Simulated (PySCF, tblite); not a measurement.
# C7H13BGe: geometry, infrared bands and NMR shifts, part 2 of 2

tblite 0.8.0 and PySCF 2.14.0. Atoms count from 0. Earlier steps stand in the parts before.

**3. Vibrational analysis with GFN2-xTB**

Job settings and geometry (Å):

```
{"job": {"kind": "ir", "xc": "GFN2-xTB", "basis": "xTB"}, "charge": 0, "multiplicity": 1}
C     -3.612424    -2.068486    -0.080387
C     -2.640520    -1.573914     0.667136
Ge    -1.220953    -0.372686     0.026816
B     -0.927422     1.367951     1.016749
C     -0.119307     2.495465     0.305711
C      0.477811    -1.462810     0.170849
C      1.631553    -0.708920    -0.241021
C      2.572703    -0.046315    -0.582090
C      3.734856     0.712631    -0.999986
H     -3.680589    -1.833838    -1.131238
H     -4.379902    -2.720913     0.310764
H     -2.613233    -1.831061     1.720575
H     -1.455028    -0.254201    -1.470730
H     -1.241469     1.479311     2.139143
H     -0.458197     2.682112    -0.712935
H     -0.065908     3.446079     0.831375
H      0.902511     2.118852     0.194781
H      0.376541    -2.355478    -0.448691
H      0.598274    -1.781685     1.209124
H      3.806146     1.641029    -0.432158
H      4.642952     0.131923    -0.834981
H      3.661193     0.954338    -2.060440
```

Standard output:

```text
mode    cm-1     km/mol
  1     -21.1      0.02
  2      28.9      0.04
  3      42.3      0.56
  4      49.1      0.25
  5      65.4      0.35
  6      91.8      0.36
  7     100.9      3.40
  8     123.4      0.60
  9     134.9      2.05
 10     215.9      4.10
 11     231.4      1.27
 12     236.8      4.87
 13     278.5      2.85
 14     297.7      0.07
 15     335.1      3.40
 16     480.3      9.85
 17     485.1      5.22
 18     515.8      5.99
 19     540.9     58.14
 20     557.3     60.56
 21     608.0     17.57
 22     680.4    119.35
 23     761.1     74.89
 24     789.2     14.64
 25     799.5     64.67
 26     870.0      3.93
 27     908.4     17.29
 28     992.9     23.30
 29     993.3      8.37
 30    1024.8      9.27
 31    1029.0      7.37
 32    1029.6     13.97
 33    1101.0     18.17
 34    1106.4     73.10
 35    1143.6      3.00
 36    1218.7     66.29
 37    1255.9      6.60
 38    1371.1     36.57
 39    1394.7      0.54
 40    1405.3      1.42
 41    1419.7      0.96
 42    1455.5      6.20
 43    1463.3      4.34
 44    1465.6      3.63
 45    1482.2      1.25
 46    1658.1      5.07
 47    1879.1    511.99
 48    2398.2      1.63
 49    2633.3    127.14
 50    2929.1     38.23
 51    2949.8      2.81
 52    2951.1     37.07
 53    2989.4     31.40
 54    2993.7     31.86
 55    3001.7     49.89
 56    3003.6     47.00
 57    3006.6     26.57
 58    3028.9     48.39
 59    3056.0     64.96
 60    3086.2     49.20
```

The strongest bands and the atoms that carry them (share of the mass-weighted mode):

```tsv
cm⁻¹	km/mol	atoms
680	119.3	H12 83 %
761	74.9	H12 27 %, C5 23 %, H17 21 %, H18 20 %
800	64.7	H16 25 %, B3 22 %, H13 17 %, C4 12 %
1106	73.1	B3 38 %, H13 26 %, C4 12 %, H15 12 %
1219	66.3	C6 26 %, C7 25 %, C5 24 %, C8 12 %
1879	512.0	H12 98 %
2633	127.1	H13 92 %
3056	65.0	H10 81 %, H9 12 %
```

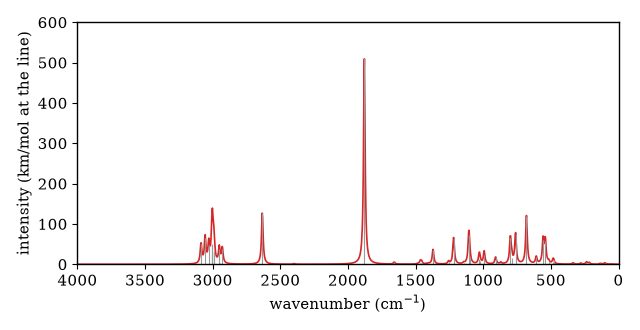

The infrared spectrum from these modes, unscaled. Lines are broadened to a width of 14 cm⁻¹ (Lorentzian).

**4. Shielding tensors: PBE0/pcSseg-1**

Same as in step 3 but for these lines:

```diff
@@ -1,2 +1,2 @@
-{"job": {"kind": "ir", "xc": "GFN2-xTB", "basis": "xTB"}, "charge": 0, "multiplicity": 1}
+{"job": {"kind": "nmr", "xc": "PBE0", "basis": "pcSseg-1"}, "charge": 0, "multiplicity": 1}
 C     -3.612424    -2.068486    -0.080387
```

Level: GIAO PBE0/pcSseg-1 NMR shielding, non-relativistic, gas phase.

Standard output:

```text
coarse grid: 80992 points
cycle   1  E = -2375.3111831779  dE =  1.525e-01  |g| = 9.750e-01  |ddm| = 4.684e+00
cycle   2  E = -2375.2911862773  dE =  2.000e-02  |g| = 9.867e-01  |ddm| = 1.445e+00
cycle   3  E = -2375.4201506595  dE = -1.290e-01  |g| = 9.242e-02  |ddm| = 8.116e-01
cycle   4  E = -2375.4212880733  dE = -1.137e-03  |g| = 2.972e-02  |ddm| = 1.070e-01
cycle   5  E = -2375.4214840309  dE = -1.960e-04  |g| = 1.118e-02  |ddm| = 3.764e-02
cycle   6  E = -2375.4215101683  dE = -2.614e-05  |g| = 4.947e-03  |ddm| = 1.221e-02
cycle   7  E = -2375.4215160272  dE = -5.859e-06  |g| = 9.837e-04  |ddm| = 4.431e-03
final grid: 172544 points
cycle   8  E = -2375.4215283135  dE =  3.662e-07  |g| = 1.615e-03  |ddm| = 4.175e-03
cycle   9  E = -2375.4215265559  dE =  1.758e-06  |g| = 3.091e-03  |ddm| = 3.401e-03
cycle  10  E = -2375.4215289349  dE = -2.379e-06  |g| = 3.402e-04  |ddm| = 2.358e-03
cycle  11  E = -2375.4215289645  dE = -2.964e-08  |g| = 5.724e-05  |ddm| = 3.069e-04
cycle  12  E = -2375.4215289653  dE = -8.004e-10  |g| = 1.238e-05  |ddm| = 5.754e-05
converged SCF energy = -2375.4215289653

GIAO shielding tensors (ppm)
atom      isotropic    diamagn.    paramagn.     s11        s22        s33       span
  0 C       47.251     254.135    -206.884    -75.910     58.751    158.911    234.821
  1 C       41.112     260.479    -219.367    -74.667     28.269    169.732    244.400
  2 Ge    1464.437    2759.783   -1295.346   1352.754   1470.851   1569.707    216.952
  3 B      -10.838     195.137    -205.976   -108.408    -57.176    133.070    241.478
  4 C      160.653     255.347     -94.694    118.627    170.410    192.921     74.294
  5 C      180.374     258.059     -77.685    163.980    176.152    200.989     37.009
  6 C      101.686     261.752    -160.066     11.281     20.755    273.021    261.739
  7 C      104.456     269.516    -165.059     22.771     30.020    260.577    237.806
  8 C      181.898     252.423     -70.526    174.400    175.008    196.285     21.884
  9 H       25.683      32.573      -6.890     21.789     24.302     30.958      9.169
 10 H       25.343      26.973      -1.630     22.003     24.379     29.649      7.646
 11 H       25.059      31.948      -6.888     22.446     24.124     28.608      6.162
 12 H       27.492      33.655      -6.164     21.458     24.025     36.991     15.533
 13 H       21.526      31.346      -9.820     12.017     25.866     26.695     14.678
 14 H       29.695      32.921      -3.226     25.360     30.041     33.683      8.323
 15 H       29.339      29.749      -0.411     25.825     26.909     35.283      9.458
 16 H       30.214      34.937      -4.723     24.670     29.570     36.401     11.731
 17 H       29.746      31.570      -1.825     23.811     29.174     36.252     12.440
 18 H       29.894      32.400      -2.506     23.860     29.255     36.567     12.707
 19 H       29.787      30.617      -0.830     24.271     28.886     36.204     11.933
 20 H       29.670      25.879       3.791     24.127     27.638     37.244     13.116
 21 H       29.680      29.450       0.230     24.569     28.046     36.425     11.856
```

Run time: 5 min. Hardware: 1 thread of Intel Xeon at 2.50GHz, shared host; peak memory 1.2 GiB.

Shifts follow as δ = σ(reference) − σ, with reference shieldings (ppm) from runs at the same level and on the same kind of geometry: ¹H TMS 31.72, ¹³C TMS 186.9, ¹¹B BF3·OEt2 100.1, ⁷³Ge GeMe4 1331. The references are single molecules in the gas phase. Atoms listed in one row are averaged.

```tsv
atoms	environment	σ (ppm)	δ (ppm)
C1	alkene CH	41.1	145.8
C0	terminal =CH2 carbon	47.3	139.7
C6	alkyne carbon	101.7	85.2
C7	alkyne carbon	104.5	82.5
C4	methyl carbon bonded to B	160.7	26.3
C5	propargylic sp3 CH2 bonded to Ge	180.4	6.6
C8	propargylic methyl carbon	181.9	5.0
H13	hydrogen on a boron bonded to C, Ge	21.53	10.19
H11	hydrogen on an alkene CH	25.06	6.66
H10	hydrogen on a terminal =CH2 carbon	25.34	6.37
H9	hydrogen on a terminal =CH2 carbon	25.68	6.03
H12	hydrogen on a germanium bonded to 2 C, B	27.49	4.23
H19, H20, H21	hydrogen on a propargylic methyl carbon	29.71	2.00
H17	hydrogen on a propargylic sp3 CH2 bonded to Ge	29.75	1.97
H14, H15, H16	hydrogen on a methyl carbon bonded to B	29.75	1.97
H18	hydrogen on a propargylic sp3 CH2 bonded to Ge	29.89	1.82
Ge2	germanium bonded to 2 C, B, H	1464	-133
B3	boron bonded to C, Ge, H	-10.8	110.9
```

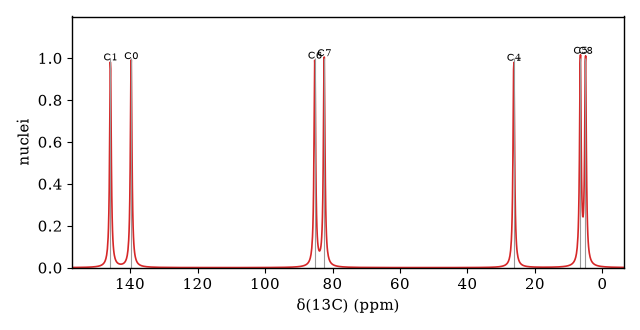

¹³C lines at the computed shifts, without couplings. Lines are broadened to a width of 0.56 ppm (Lorentzian).

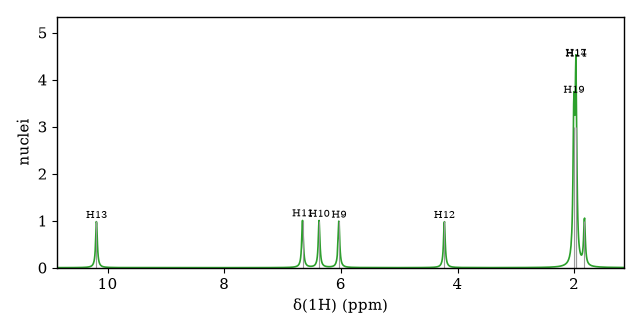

¹H lines at the computed shifts, without couplings. Lines are broadened to a width of 0.03 ppm (Lorentzian).

Charges from the same density, by scheme (e):

```tsv
atoms	Mulliken	IAO	Hirshfeld	ESP fit
C0	-0.13	-0.29	-0.10	-0.30
C1	-0.50	-0.38	-0.14	-0.35
Ge2	0.40	0.64	0.30	0.21
B3	0.13	-0.03	0.12	0.43
C4	-0.52	-0.56	-0.20	-0.56
C5	-0.44	-0.49	-0.14	-0.19
C6	-0.04	-0.07	-0.07	-0.30
C7	-0.31	-0.09	-0.07	0.12
C8	-0.19	-0.43	-0.10	-0.53
```

Mulliken charges:

C0 -0.13; C1 -0.50; Ge2 0.40; B3 0.13; C4 -0.52; C5 -0.44; C6 -0.04; C7 -0.31; C8 -0.19; H9 0.11; H10 0.12; H11 0.11; H12 0.00; H13 0.05; H14 0.14; H15 0.13; H16 0.17; H17 0.17; H18 0.16; H19 0.14; H20 0.14; H21 0.14

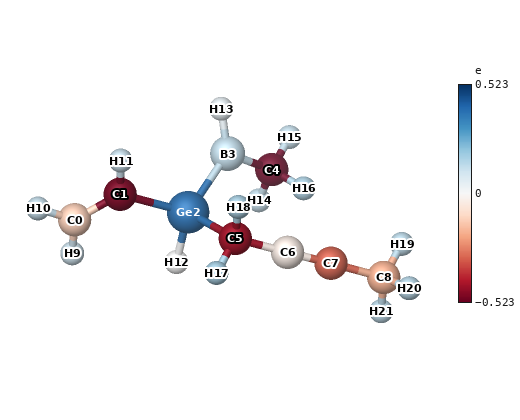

Mulliken charges, as colours on the atoms.

Mayer bond orders: C0–C1 1.97, C1–Ge2 0.89, Ge2–B3 0.99, B3–C4 1.06, Ge2–C5 0.90, C5–C6 1.14, C6–C7 2.55, C7–C8 1.22.

Orbitals, density, ELF and potential are computed afterwards from the orbital file.

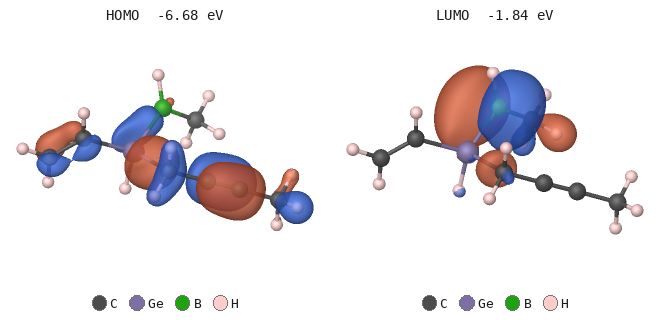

PBE0/pcSseg-1 orbitals near the gap, drawn at the value that encloses 70 % of each; the two colours are the two signs.

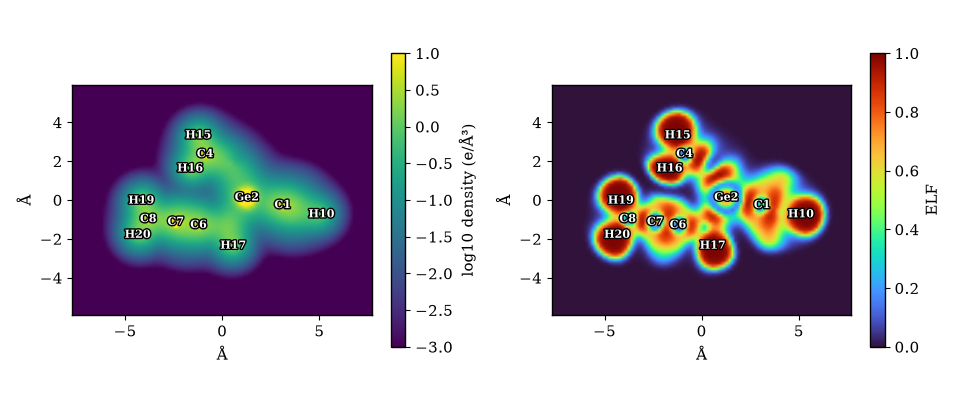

Density (left) and ELF (right) in a plane through or near 12 of the atoms.

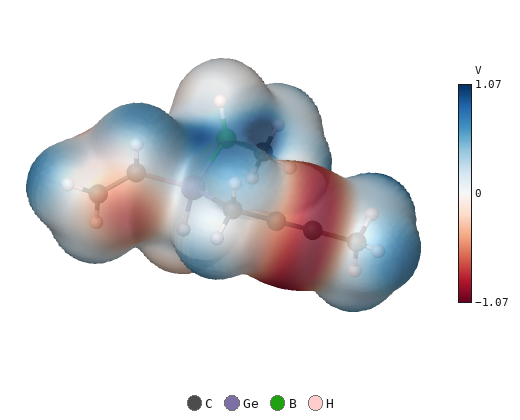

Electrostatic potential on the surface of density 0.002 e/bohr³; red is low, blue high. It runs from -0.94 V near C6 to 1.07 V near B3.

**5. What came out**

This closing draws on all 2 parts.

```
                                                              quantity                                                      value
                             strongest single infrared mode (GFN2-xTB)                                      1879 cm⁻¹, 512 km/mol
                                          zero-point energy (GFN2-xTB)                                             106.0 kcal/mol
                                ¹³C shifts against TMS (PBE0/pcSseg-1)               145.8, 139.7, 85.2, 82.5, 26.3, 6.6, 5.0 ppm
¹H shifts against TMS (PBE0/pcSseg-1, means over atoms taken as alike)  10.19, 6.66, 6.37, 6.03, 4.23, 2.00, 1.97, 1.97, 1.82 ppm
                             ⁷³Ge shifts against GeMe4 (PBE0/pcSseg-1)                                                   -133 ppm
                           ¹¹B shifts against BF3·OEt2 (PBE0/pcSseg-1)                                                  110.9 ppm
                                 surface potential, least and greatest                                         -0.94 V and 1.07 V
```

What this shows: The optimisation took 300 steps and gained 0.753 eV; among the close pairs (by a distance rule), Ge2–C5 changed most, from 1.908 to 2.024 Å. The lowest mode is imaginary (21i cm⁻¹), so the xTB geometry is not a minimum. The strongest single mode, at 1879 cm⁻¹, moves mainly H12. Unscaled tight-binding wavenumbers are off by several per cent, some by more. Its intensities can rank the bands wrongly. The most deshielded carbon is C1 (alkene CH), at 145.8 ppm: an sp2 carbon of a C=C bond. At PBE0/pcSseg-1: The largest span, 262 ppm, is at C6, where the paramagnetic term is -160 ppm. At PBE0/pcSseg-1, counted by nearest atom on the grid, the HOMO lies on C7 30 %; C6 22 %, the LUMO on B3 55 %; H13 14 %. Spin-orbit coupling is left out, which matters for shieldings and couplings at and beside the heavy atoms.
